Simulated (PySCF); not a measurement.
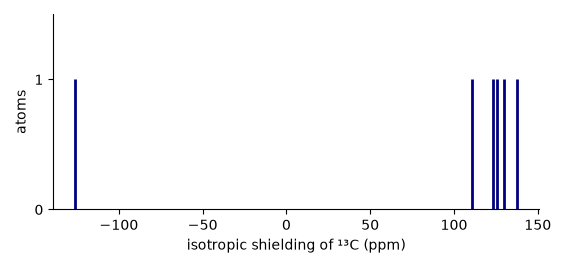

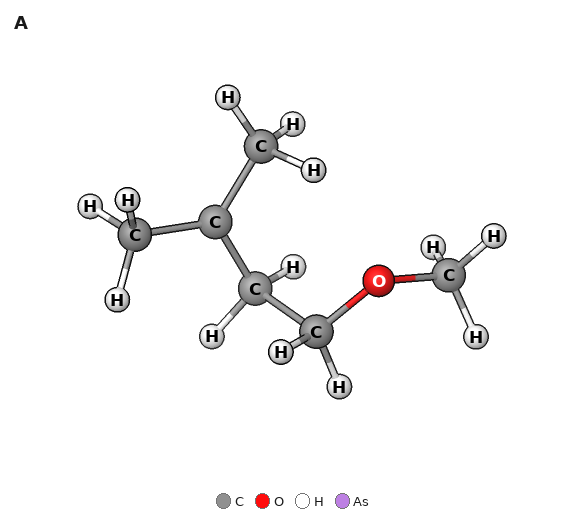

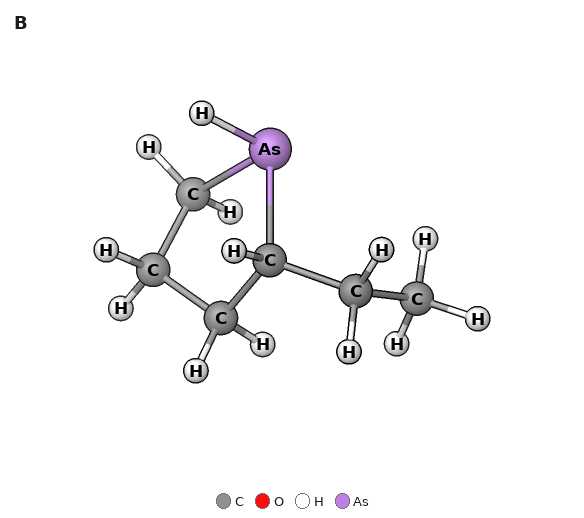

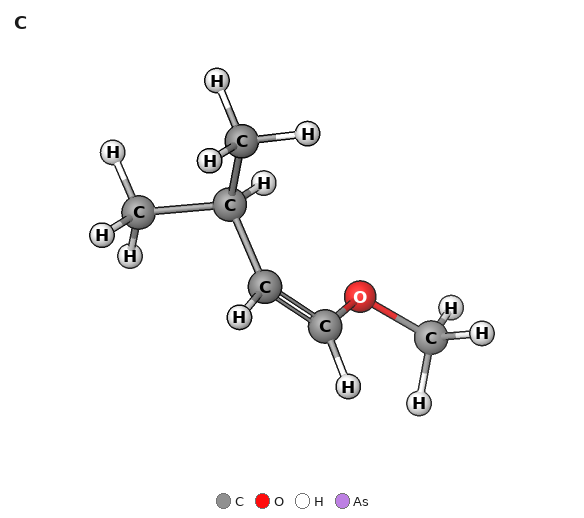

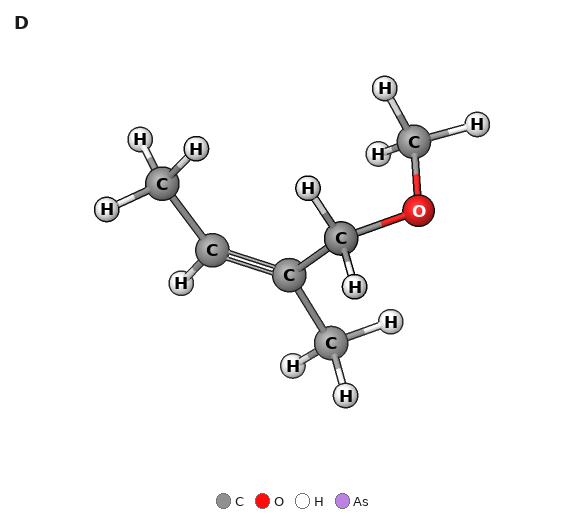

The sticks are computed shieldings of one of the molecules, for one fixed geometry (PBE0-D3(BJ)/def2-SVP) without averaging over rotations. Low shielding means a high chemical shift. Method: GIAO PBE0/pcSseg-1 NMR shielding, non-relativistic, IEF-PCM cyclohexane (PySCF 2.14.0).

Question: Which molecule gives this pattern?

Answer: A, `COCC[C+](C)C`. Its 6 C atoms give lines at −126.0, 110.8, 123.1, 125.7, 129.7, 137.6 ppm.

Run times: 4 timed runs behind this (PBE0/pcSseg-1 NMR shielding; inputs of 19 to 20 atoms) took 68 s to 1.7 min of wall time each, on one thread (processor not recorded).
